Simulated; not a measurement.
# Zr3AlN4: a trial structure relaxed, part 2 of 3

Where does this trial cell of Zr3AlN4 go when cell and atoms are let free?

DFT PBE, scalar-relativistic, plane waves, PAW. The steps go on from the part before.

### 3 Rough relaxation on the coarse mesh

The input, input.yaml:

```yaml
crystal:
  lattice:
    - [4.75482153, 0.0, 0.0]
    - [0.0, 4.75482153, 0.0]
    - [0.0, 0.0, 4.75482153]
  atoms:
    - { symbol: Zr, position: [0.5, 0.0, 0.5] }
    - { symbol: Zr, position: [0.0, 0.5, 0.5] }
    - { symbol: Zr, position: [0.5, 0.5, 0.0] }
    - { symbol: Al, position: [0.0, 0.0, 0.0] }
    - { symbol: "N", position: [0.5, 0.5, 0.5] }
    - { symbol: "N", position: [0.0, 0.5, 0.0] }
    - { symbol: "N", position: [0.5, 0.0, 0.0] }
    - { symbol: "N", position: [0.0, 0.0, 0.5] }
basis:
  ecutwfc: 420
kpoints:
  mp_grid: { grid: [4, 4, 4] }
hamiltonian:
  xc: pbe
scf:
  occupations: { method: gaussian, width: 0.1 }
  lower_state_search: "off"
output:
  forces: true
  stress: true
  eigenvalues: true
relax:
  adjacent_minimum: "off"
  f_tol: 0.04
  max_steps: 70
  cell: { stress_tol: 0.4 }
```

On the command line:

```bash
dft run input.yaml --threads 1 --pin off --max-ram 2560MiB --backend cpu --events-out ev --progress --plain --runs-dir out
```

Standard output:

```text
Warning: RAYON_NUM_THREADS=1 ignored (pool sized by the plan → 1); use --threads N
Engine: dft, aarch64-unknown-linux-gnu
Pseudopotentials: kind: paw
Pseudopotential: Zr, paw, valence charge 12, recommended cutoff 420 eV (normal), Zr.paw
Pseudopotential: Al, paw, valence charge 3, recommended cutoff 420 eV (normal), Al.paw
Pseudopotential: N, paw, valence charge 5, recommended cutoff 420 eV (normal), N.paw
Functional definition: PBE
  parameter kappa = 0.804
  parameter beta = 0.06672455060314922
  exchange = pbe_x(kappa = kappa, mu = beta*pi^2/3)
  correlation = pbe_c(beta = beta)
Crystal: 8 atoms, lattice volume = 107.499 Å³
Basis set: ecut = 420 eV, 2103 PW (Γ), exchange–correlation on 64×64×64 points (8 copies of the dense FFT grid, shifted against one another)
Bands: 38, of which v1, the nominal top of the filled ones, is band 30 counted from 1 (29 counted from 0)
Symmetry: 48 space group operations
Space group: Pm-3m (ITA 221), of the structure as read, at distance tolerance 4.8e-5 Å
k-points: 10 of 64
Non-local potential: Zr, projectors of the file, l = 0: 3, l = 1: 2, l = 2: 2, l = 3: 2
Non-local potential: Al, projectors of the file, l = 0: 2, l = 1: 2, l = 2: 1
Non-local potential: N, projectors of the file, l = 0: 2, l = 1: 2, l = 2: 1
PAW form: soft (Blöchl's): semilocal exchange-correlation on the pseudo side does not see the compensation charge
PAW one-centre angular grid: Zr, 590 points (default); XC on 64 Gauss nodes
PAW one-centre angular grid: Al, 110 points (default); XC on 64 Gauss nodes
PAW one-centre angular grid: N, 110 points (default); XC on 64 Gauss nodes
Initial density: superposition of atomic densities (neutral atoms: chi_scale 0, normalization atom), corrected by the library's trained network
Initial wavefunctions: pseudopotential atomic-orbital guess
Functional: x = pbe(κ = 0.804, μ = 0.2195149727645171), c = pbe(β = 0.06672455060314922)
SCF iter   1: F=—  HF=-14634.888345 eV  |F-HF|=—  |Δ(HF+E_count)|=         —  Δρ=8.16e-3  dr2=1.73e-1  ethr=1.77e-3  ⟨swp⟩=5.3  Hψ=1495  notcnv=0
preconditioner: auto → Kerker (q_TF=auto, 2.469 Å⁻¹)  [metal: Δε(μ)=0.089 eV  Ē_g=8.492 eV  σ=0.100 eV  W_gap=0.43  n_scr=26 (ndim 8)  ℏωp=21.2 eV  f_vac=0.000  D(μ)=4.02/eV (n_scr^D=26)]
SCF iter   2: F=—  HF=-14634.859478 eV  |F-HF|=—  |Δ(HF+E_count)|=   2.89e-2  Δρ=3.53e-3  dr2=2.74e-2  ethr=2.94e-4  ⟨swp⟩=2.0  Hψ=509  notcnv=0  defer=1
preconditioner: auto → Resta (q_TF=auto, 2.469 Å⁻¹)  ε∞=7.2  [insulator: Δε(μ)=0.124 eV  Ē_g=8.481 eV  σ=0.100 eV  W_gap=0.54  n_scr=26 (ndim 8)  ℏωp=21.2 eV  f_vac=0.000  D(μ)=3.35/eV (n_scr^D=26)  ε∞_Penn≈7.2]
SCF iter   3: F=—  HF=-14634.852979 eV  |F-HF|=—  |Δ(HF+E_count)|=   6.50e-3  Δρ=1.55e-3  dr2=6.71e-3  ethr=4.65e-5  ⟨swp⟩=1.1  Hψ=361  notcnv=0  defer=1
SCF iter   4: F=—  HF=-14634.851007 eV  |F-HF|=—  |Δ(HF+E_count)|=   1.97e-3  Δρ=4.17e-4  dr2=1.67e-4  ethr=1.14e-5  ⟨swp⟩=2.0  Hψ=458  notcnv=0  defer=1
SCF iter   5: F=—  HF=-14634.850995 eV  |F-HF|=—  |Δ(HF+E_count)|=   1.24e-5  Δρ=1.80e-4  dr2=3.59e-5  ethr=2.84e-7  ⟨swp⟩=2.0  Hψ=516  notcnv=0  defer=1
SCF iter   6: F=—  HF=-14634.850493 eV  |F-HF|=—  |Δ(HF+E_count)|=   5.01e-4  Δρ=6.33e-5  dr2=4.14e-6  ethr=6.08e-8  ⟨swp⟩=2.0  Hψ=540  notcnv=0  defer=3
SCF iter   7: F=-14634.850493 eV  HF=-14634.850493 eV  |F-HF|=9.55e-9  |Δ(HF+E_count)|=   4.08e-7  Δρ=1.02e-5  dr2=8.21e-8  ethr=1.69e-10  ⟨swp⟩=7.6  Hψ=1716  notcnv=0
SCF 1 converged in 7 iterations: F = -14634.850493 eV  dr2 = 8.21e-8
relax step   1: F+E_penalty+E_count = -14634.85049304 eV  Δ(F+E_penalty+E_count) = +0.000e0 eV  max|allowed force component| = 3.356e-29 eV/Å  Δτ_max = 0.0000 Å  P = -23.756 GPa  Ω = 107.499 Å³  (7 SCF iters, dr2 threshold 1.00e-7 eV, accepted)
Crystal: 8 atoms, lattice volume = 92.531 Å³
Basis set: ecut = 420 eV, 1839 PW (Γ), exchange–correlation on 64×64×64 points (8 copies of the dense FFT grid, shifted against one another)
Initial density: handed on by an earlier stage of this run
Initial wavefunctions: those handed on with the density
iter 1 solved again at ethr=1.34e-3 eV; its pass at ethr=3.10e-3 eV (dr2=7.91e-1 eV) is discarded
SCF iter   1: F=—  HF=-14636.336347 eV  |F-HF|=—  |Δ(HF+E_count)|=         —  Δρ=2.15e-2  dr2=7.96e-1  ethr=1.34e-3  ⟨swp⟩=1.0  Hψ=1900  notcnv=0
preconditioner: auto → Resta (q_TF=auto, 2.531 Å⁻¹)  ε∞=6.8  [insulator: Δε(μ)=0.188 eV  Ē_g=9.508 eV  σ=0.100 eV  W_gap=0.73  n_scr=26 (ndim 8)  ℏωp=22.8 eV  f_vac=0.000  D(μ)=2.92/eV (n_scr^D=18)  ε∞_Penn≈6.8]
SCF iter   2: F=—  HF=-14636.144532 eV  |F-HF|=—  |Δ(HF+E_count)|=   1.92e-1  Δρ=7.88e-3  dr2=1.65e-1  ethr=1.34e-3  ⟨swp⟩=2.1  Hψ=613  notcnv=0
SCF iter   3: F=—  HF=-14636.096965 eV  |F-HF|=—  |Δ(HF+E_count)|=   4.76e-2  Δρ=3.49e-3  dr2=3.03e-2  ethr=2.80e-4  ⟨swp⟩=2.1  Hψ=560  notcnv=0  defer=4
SCF iter   4: F=—  HF=-14636.087428 eV  |F-HF|=—  |Δ(HF+E_count)|=   9.54e-3  Δρ=9.35e-4  dr2=4.85e-4  ethr=5.13e-5  ⟨swp⟩=2.0  Hψ=526  notcnv=0  defer=4
SCF iter   5: F=—  HF=-14636.086928 eV  |F-HF|=—  |Δ(HF+E_count)|=   5.00e-4  Δρ=3.84e-4  dr2=2.68e-4  ethr=8.22e-7  ⟨swp⟩=2.0  Hψ=639  notcnv=0  defer=8
SCF iter   6: F=—  HF=-14636.086871 eV  |F-HF|=—  |Δ(HF+E_count)|=   5.65e-5  Δρ=9.68e-5  dr2=1.54e-5  ethr=4.54e-7  ⟨swp⟩=2.0  Hψ=489  notcnv=0  defer=8
SCF iter   7: F=—  HF=-14636.086869 eV  |F-HF|=—  |Δ(HF+E_count)|=   2.06e-6  Δρ=4.64e-5  dr2=5.47e-6  ethr=2.61e-8  ⟨swp⟩=2.0  Hψ=528  notcnv=0  defer=8
SCF iter   8: F=-14636.086867 eV  HF=-14636.086868 eV  |F-HF|=5.24e-7  |Δ(HF+E_count)|=   1.24e-6  Δρ=1.64e-5  dr2=6.64e-7  ethr=1.36e-9  ⟨swp⟩=7.8  Hψ=1498  notcnv=0
SCF 2 converged in 8 iterations: F = -14636.086867 eV  dr2 = 6.64e-7
relax step   2: F+E_penalty+E_count = -14636.08686739 eV  Δ(F+E_penalty+E_count) = -1.236e0 eV  max|allowed force component| = 8.373e-30 eV/Å  Δτ_max = 0.0000 Å  P = +1.215 GPa  Ω = 92.531 Å³  energy of the carried Pulay correction = +3.407e-2 eV  (8 SCF iters, dr2 threshold 8.00e-7 eV, accepted)
Crystal: 8 atoms, lattice volume = 93.161 Å³
iter 1 solved again at ethr=4.86e-6 eV; its pass at ethr=3.10e-3 eV (dr2=2.87e-3 eV) is discarded
SCF iter   1: F=—  HF=-14636.088139 eV  |F-HF|=—  |Δ(HF+E_count)|=         —  Δρ=1.20e-3  dr2=2.76e-3  ethr=4.86e-6  ⟨swp⟩=1.1  Hψ=1480  notcnv=0
preconditioner: auto → Resta (q_TF=auto, 2.528 Å⁻¹)  ε∞=6.9  [insulator: Δε(μ)=0.137 eV  Ē_g=9.402 eV  σ=0.100 eV  W_gap=0.63  n_scr=26 (ndim 8)  ℏωp=22.8 eV  f_vac=0.000  D(μ)=2.90/eV (n_scr^D=18)  ε∞_Penn≈6.9]
SCF iter   2: F=—  HF=-14636.087528 eV  |F-HF|=—  |Δ(HF+E_count)|=   6.11e-4  Δρ=3.66e-4  dr2=3.02e-4  ethr=4.67e-6  ⟨swp⟩=2.0  Hψ=496  notcnv=0
SCF iter   3: F=—  HF=-14636.087043 eV  |F-HF|=—  |Δ(HF+E_count)|=   4.85e-4  Δρ=1.36e-4  dr2=3.55e-5  ethr=5.13e-7  ⟨swp⟩=2.0  Hψ=502  notcnv=0
SCF iter   4: F=—  HF=-14636.087033 eV  |F-HF|=—  |Δ(HF+E_count)|=   9.69e-6  Δρ=5.00e-5  dr2=1.33e-6  ethr=6.01e-8  ⟨swp⟩=2.0  Hψ=524  notcnv=0
SCF iter   5: F=-14636.087033 eV  HF=-14636.087033 eV  |F-HF|=3.31e-8  |Δ(HF+E_count)|=   2.70e-7  Δρ=1.06e-5  dr2=8.32e-8  ethr=1.36e-9  ⟨swp⟩=5.7  Hψ=1421  notcnv=0
SCF 3 converged in 5 iterations: F = -14636.087033 eV  dr2 = 8.32e-8
relax step   3: F+E_penalty+E_count = -14636.08703285 eV  Δ(F+E_penalty+E_count) = -1.655e-4 eV  max|allowed force component| = 1.108e-29 eV/Å  Δτ_max = 0.0000 Å  P = -0.334 GPa  Ω = 93.161 Å³  energy of the carried Pulay correction = +3.253e-2 eV  (5 SCF iters, dr2 threshold 8.00e-7 eV, accepted)
Initial wavefunctions: pseudopotential atomic-orbital guess (no wavefunctions were taken with the density)
iter 1 solved again at ethr=6.86e-8 eV; its pass at ethr=3.10e-3 eV (dr2=4.05e-5 eV) is discarded
SCF iter   1: F=—  HF=-14636.071392 eV  |F-HF|=—  |Δ(HF+E_count)|=         —  Δρ=4.45e-4  dr2=2.36e-5  ethr=6.86e-8  ⟨swp⟩=3.0  Hψ=2588  notcnv=0
preconditioner: auto → Resta (q_TF=auto, 2.528 Å⁻¹)  ε∞=6.9  [insulator: Δε(μ)=0.160 eV  Ē_g=9.405 eV  σ=0.100 eV  W_gap=0.68  n_scr=26 (ndim 8)  ℏωp=22.8 eV  f_vac=0.000  D(μ)=2.72/eV (n_scr^D=18)  ε∞_Penn≈6.9]
SCF iter   2: F=—  HF=-14636.071054 eV  |F-HF|=—  |Δ(HF+E_count)|=   3.38e-4  Δρ=2.30e-4  dr2=6.17e-6  ethr=4.01e-8  ⟨swp⟩=2.0  Hψ=554  notcnv=0
SCF iter   3: F=—  HF=-14636.071082 eV  |F-HF|=—  |Δ(HF+E_count)|=   2.80e-5  Δρ=5.70e-5  dr2=5.47e-7  ethr=1.05e-8  ⟨swp⟩=2.0  Hψ=554  notcnv=0
SCF iter   4: F=—  HF=-14636.071083 eV  |F-HF|=—  |Δ(HF+E_count)|=   4.26e-7  Δρ=4.32e-6  dr2=5.34e-9  ethr=9.27e-10  ⟨swp⟩=2.0  Hψ=554  notcnv=0
SCF iter   5: F=-14636.071083 eV  HF=-14636.071083 eV  |F-HF|=1.01e-9  |Δ(HF+E_count)|=   3.90e-9  Δρ=1.27e-6  dr2=1.39e-9  ethr=8.68e-12  ⟨swp⟩=5.0  Hψ=1317  notcnv=0
SCF 4 converged in 5 iterations: F = -14636.071083 eV  dr2 = 1.39e-9
relax step   4: F+E_penalty+E_count = -14636.07108259 eV  Δ(F+E_penalty+E_count) = +1.595e-2 eV  max|allowed force component| = 8.176e-30 eV/Å  Δτ_max = 0.0000 Å  P = -0.655 GPa  Ω = 93.161 Å³  stress off target by 6.55e-1 GPa  SCF on the basis re-selected at this cell (its energy is not comparable with the rows above)  (5 SCF iters)
basis re-selected at this cell: Δ(F+E_penalty+E_count) = +1.595e-2 eV, ΔP = -0.321 GPa vs the last step (what re-selecting the basis moved, of the pressure what is left beyond the Pulay correction that the steps carried, after the strain that the cell walked since its last selection, with what the two solves' SCF thresholds leave and, on support functions, any second-order correction that the steps lacked; it is no measure of the basis error at this ecutwfc). This SCF's stress stands 6.55e-1 GPa from its target on what of the cell is left free (relax.cell.stress_tol is 4.00e-1 GPa) and its largest allowed force component is 8.18e-30 eV/Å (relax.f_tol is 4.00e-2 eV/Å): not within both, so this SCF does not close the relaxation
Crystal: 8 atoms, lattice volume = 92.894 Å³
iter 1 solved again at ethr=7.91e-7 eV; its pass at ethr=3.10e-3 eV (dr2=4.67e-4 eV) is discarded
SCF iter   1: F=—  HF=-14636.072772 eV  |F-HF|=—  |Δ(HF+E_count)|=         —  Δρ=5.03e-4  dr2=4.47e-4  ethr=7.91e-7  ⟨swp⟩=1.1  Hψ=1452  notcnv=0
preconditioner: auto → Resta (q_TF=auto, 2.530 Å⁻¹)  ε∞=6.8  [insulator: Δε(μ)=0.181 eV  Ē_g=9.427 eV  σ=0.100 eV  W_gap=0.71  n_scr=26 (ndim 8)  ℏωp=22.8 eV  f_vac=0.000  D(μ)=2.59/eV (n_scr^D=18)  ε∞_Penn≈6.8]
SCF iter   2: F=—  HF=-14636.072280 eV  |F-HF|=—  |Δ(HF+E_count)|=   4.92e-4  Δρ=1.60e-4  dr2=6.11e-5  ethr=7.58e-7  ⟨swp⟩=2.0  Hψ=523  notcnv=0
SCF iter   3: F=—  HF=-14636.072265 eV  |F-HF|=—  |Δ(HF+E_count)|=   1.57e-5  Δρ=6.14e-5  dr2=8.28e-6  ethr=1.04e-7  ⟨swp⟩=2.3  Hψ=514  notcnv=0
SCF iter   4: F=-14636.072262 eV  HF=-14636.072262 eV  |F-HF|=6.63e-8  |Δ(HF+E_count)|=   2.38e-6  Δρ=1.93e-5  dr2=1.93e-7  ethr=1.36e-9  ⟨swp⟩=3.5  Hψ=1414  notcnv=0
SCF 5 converged in 4 iterations: F = -14636.072262 eV  dr2 = 1.93e-7
relax step   5: F+E_penalty+E_count = -14636.07226227 eV  Δ(F+E_penalty+E_count) = -1.180e-3 eV  max|allowed force component| = 4.733e-30 eV/Å  Δτ_max = 0.0000 Å  P = -0.005 GPa  Ω = 92.894 Å³  energy of the carried Pulay correction = +6.264e-4 eV  (4 SCF iters, dr2 threshold 8.00e-7 eV, accepted)
iter 1 solved again at ethr=1.48e-8 eV; its pass at ethr=3.10e-3 eV (dr2=8.72e-6 eV) is discarded
SCF iter   1: F=—  HF=-14636.071911 eV  |F-HF|=—  |Δ(HF+E_count)|=         —  Δρ=2.63e-5  dr2=2.54e-7  ethr=1.48e-8  ⟨swp⟩=3.8  Hψ=2635  notcnv=0
preconditioner: auto → Resta (q_TF=auto, 2.530 Å⁻¹)  ε∞=6.8  [insulator: Δε(μ)=0.172 eV  Ē_g=9.425 eV  σ=0.100 eV  W_gap=0.70  n_scr=26 (ndim 8)  ℏωp=22.8 eV  f_vac=0.000  D(μ)=2.64/eV (n_scr^D=18)  ε∞_Penn≈6.8]
SCF iter   2: F=—  HF=-14636.071522 eV  |F-HF|=—  |Δ(HF+E_count)|=   3.89e-4  Δρ=1.77e-5  dr2=1.19e-7  ethr=4.31e-10  ⟨swp⟩=2.6  Hψ=714  notcnv=0
SCF iter   3: F=—  HF=-14636.071522 eV  |F-HF|=—  |Δ(HF+E_count)|=   3.40e-8  Δρ=6.95e-6  dr2=4.55e-8  ethr=2.02e-10  ⟨swp⟩=2.0  Hψ=554  notcnv=0
SCF iter   4: F=-14636.071522 eV  HF=-14636.071522 eV  |F-HF|=1.05e-9  |Δ(HF+E_count)|=   1.75e-9  Δρ=2.13e-6  dr2=3.35e-9  ethr=8.68e-12  ⟨swp⟩=3.9  Hψ=1555  notcnv=0
SCF 6 converged in 4 iterations: F = -14636.071522 eV  dr2 = 3.35e-9
relax step   6: F+E_penalty+E_count = -14636.07152179 eV  Δ(F+E_penalty+E_count) = +7.405e-4 eV  max|allowed force component| = 1.022e-29 eV/Å  Δτ_max = 0.0000 Å  P = -0.011 GPa  Ω = 92.894 Å³  stress off target by 1.09e-2 GPa  SCF on the basis re-selected at this cell (its energy is not comparable with the rows above)  (4 SCF iters)
basis re-selected at this cell: Δ(F+E_penalty+E_count) = +7.405e-4 eV, ΔP = -0.006 GPa vs the last step (what re-selecting the basis moved, of the pressure what is left beyond the Pulay correction that the steps carried, after the strain that the cell walked since its last selection, with what the two solves' SCF thresholds leave and, on support functions, any second-order correction that the steps lacked; it is no measure of the basis error at this ecutwfc). This SCF's stress stands 1.09e-2 GPa from its target on what of the cell is left free (relax.cell.stress_tol is 4.00e-1 GPa) and its largest allowed force component is 1.02e-29 eV/Å (relax.f_tol is 4.00e-2 eV/Å): within both
SCF converged after 4 iterations
Free energy (F): -14636.071522 eV
Harris-Foulkes:  -14636.071522 eV  (|F-HF|=1.05e-9)
Internal energy: -14636.058331 eV  (E = F + TS)
E sigma→0 (E₀):  -14636.064926 eV
Entropy (-TS):   -0.013191 eV (-1.649 meV/atom)
Fermi energy:    16.164858 eV
--- Per-component energies (eV) ---
  E_band       = -87.189795
  E_kinetic    = 1559.060573
  E_local      = -2397.514442  (includes V_loc(G=0)·N_el)
  E_nonlocal   = 422.690970
  E_hartree    = 782.246553
  E_xc         = -773.884802
  E_vxc        = -919.378366  (∫ρ·V_xc dr)
  E_paw        = -9834.843782  (= ΣΔE_a)
  E_vpaw       = -316.541624  (= ΣTr[D̂ρ^β])
  E_aug_tail   = 0.000449  (compensation charges beyond the density's cutoff)
  E_ewald      = -4393.813850
  E_smearing   = -0.013191  (= −TS)
  E_closure    = 0.000000  (closes the sum)
  Σ components = -14636.071522   (vs F -14636.071522, Δ=0.00e0)
--- Forces (eV/Å), atoms counted from 1 ---
  atom   1  Zr    -0.00000000     0.00000000    -0.00000000
  atom   2  Zr     0.00000000    -0.00000000     0.00000000
  atom   3  Zr    -0.00000000    -0.00000000    -0.00000000
  atom   4  Al     0.00000000    -0.00000000     0.00000000
  atom   5  N     -0.00000000    -0.00000000    -0.00000000
  atom   6  N     -0.00000000     0.00000000    -0.00000000
  atom   7  N      0.00000000     0.00000000     0.00000000
  atom   8  N      0.00000000     0.00000000    -0.00000000
  max |Σ_I F_I| component: 2.76e-29 eV/Å
--- Stress (GPa, compression-positive) ---
       -0.010888      -0.000000       0.000000
       -0.000000      -0.010888       0.000000
        0.000000       0.000000      -0.010888
  P = ⅓ Tr σ = -0.0109 GPa (-0.109 kbar)
--- Band table (eV; the first three rows and the last of 10) ---
  k-point 0: bands = ["-33.2853", "-33.1216", "-33.1216", "-11.7616", "-11.7616", "-11.7616", "-11.3324", "-11.3324", "-11.3324", "-11.0123", "-11.0123", "-11.0123", "-0.5969", "0.3487", "0.6741", "0.6741", "10.0439", "10.0439", "10.0439", "12.7221", "12.7221", "12.7221", "13.2088", "13.2088", "13.2088", "13.3504", "13.3504", "13.3504", "13.6588", "13.6588", "13.6588", "14.8927", "16.9721", "16.9721", "16.9721", "18.4234", "18.4234", "19.7273"]
  k-point 1: bands = ["-33.2644", "-33.1424", "-33.1212", "-11.7024", "-11.7024", "-11.6980", "-11.3679", "-11.3551", "-11.3551", "-11.1626", "-11.0525", "-11.0525", "-0.2368", "0.6419", "0.6686", "0.9923", "9.7083", "9.8545", "9.8545", "11.5440", "11.7169", "11.8842", "12.0980", "12.0980", "12.8568", "12.8568", "13.3186", "13.3186", "13.6032", "15.1975", "15.1975", "16.2922", "16.3956", "17.8935", "17.8935", "18.5832", "19.8426", "19.9723"]
  k-point 2: bands = ["-33.2305", "-33.1760", "-33.1208", "-11.6194", "-11.6194", "-11.5500", "-11.4028", "-11.4020", "-11.4020", "-11.3952", "-11.0921", "-11.0921", "0.2855", "0.4908", "0.9995", "1.3452", "9.6762", "9.6762", "9.8197", "9.9807", "10.5999", "10.7996", "11.8458", "11.8458", "12.6895", "12.6895", "13.1522", "13.1522", "13.9725", "15.7419", "17.4224", "17.4224", "17.9517", "18.0176", "18.0176", "18.7791", "19.2126", "19.2126"]
  k-point 9: bands = ["-33.1742", "-33.1742", "-33.1742", "-12.1603", "-11.8672", "-11.8672", "-11.8672", "-11.0373", "-11.0373", "-11.0373", "-10.9558", "-10.9558", "1.6751", "1.6751", "1.6751", "2.3048", "6.1105", "8.7990", "8.7990", "8.7990", "10.4342", "10.4342", "10.4342", "10.6779", "10.6779", "10.6779", "12.2823", "12.2823", "18.5255", "18.5255", "18.5255", "18.7129", "19.4811", "19.4811", "19.4811", "19.4812", "19.4812", "19.4812"]
--- Relaxed structure (4 steps of the walk, 4 accepted, 2 SCFs on fresh bases) ---
  F+E_penalty+E_count = -14636.07152179 eV   max|allowed force component| = 1.022e-29 eV/Å   (the final SCF, on the basis selected at the relaxed cell)
  cell:  # Å, volume = 92.8935 Å³
    - [4.528925388210757, -3.370377402677663e-34, 1.925929944387236e-33]
    - [-3.370377402677663e-34, 4.528925388210757, -8.024708101613482e-36]
    - [1.925929944387236e-33, 8.024708101613482e-36, 4.528925388210757]
  atoms:
    - { symbol: Zr, position: [0.5, 1.3751698745190338e-38, 0.5] }
    - { symbol: Zr, position: [3.9349430149178587e-38, 0.5, 0.5] }
    - { symbol: Zr, position: [0.5, 0.5, 7.210628541782456e-40] }
    - { symbol: Al, position: [-1.9983742010163525e-38, 1.0455411396466944e-38, 7.21062854941987e-40] }
    - { symbol: N, position: [0.5, 0.5, 0.5] }
    - { symbol: N, position: [-1.8335598320547466e-38, 0.5, 7.210628572445749e-40] }
    - { symbol: N, position: [0.5, -1.0815942979507657e-39, -1.030089784657655e-40] }
    - { symbol: N, position: [-3.9761466037767986e-38, 1.2515590991334665e-38, 0.5] }
```

It took 16 s on 1 thread of Arm Neoverse V1, shared host; peak memory 0.37 GiB.

The steps of the relaxation:

| step | energy from step 1 (eV/cell) | largest force component (eV/Å) | pressure (GPa) | volume (Å³) |
| --- | --- | --- | --- | --- |
| 1 | 0.0000 | 0.0000 | -23.76 | 107.50 |
| 2 | -1.2364 | 0.0000 | 1.21 | 92.53 |
| 3 | -1.2365 | 0.0000 | -0.33 | 93.16 |
| 4 | -1.2206 | 0.0000 | -0.66 | 93.16 |
| 5 | -1.2218 | 0.0000 | 0.00 | 92.89 |
| 6 | -1.2210 | 0.0000 | -0.01 | 92.89 |

Step 1 is the start. Steps 4, 6 each repeat the geometry before them on a plane-wave basis chosen anew, so the energy can jump there without any move.

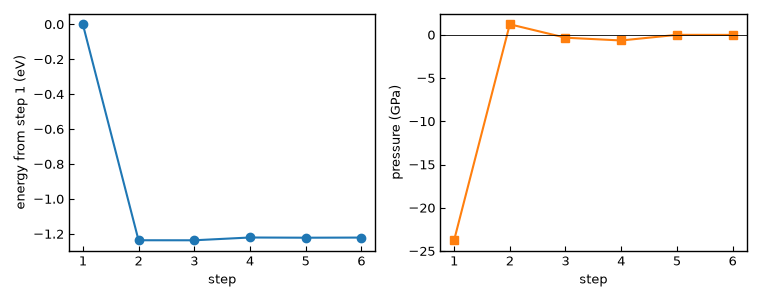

Energy and pressure along the relaxation.

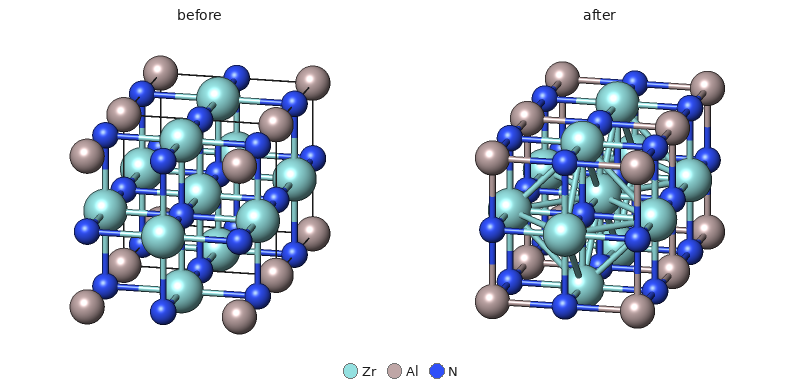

Before and after, at one scale.

|  | before | after | change |
| --- | --- | --- | --- |
| a (Å) | 4.755 | 4.529 | -4.8 % |
| b (Å) | 4.755 | 4.529 | -4.8 % |
| c (Å) | 4.755 | 4.529 | -4.8 % |
| volume (Å³/atom) | 13.44 | 11.61 | -13.6 % |
| shortest distance (Å) | 2.377 | 2.264 | -4.8 % |
| space group (0.01 Å) | Pm-3m | Pm-3m | same |

The run keeps the 48 symmetry operations of the start, so it could not have lowered the symmetry.

(Part 2 of 3 ends here.)
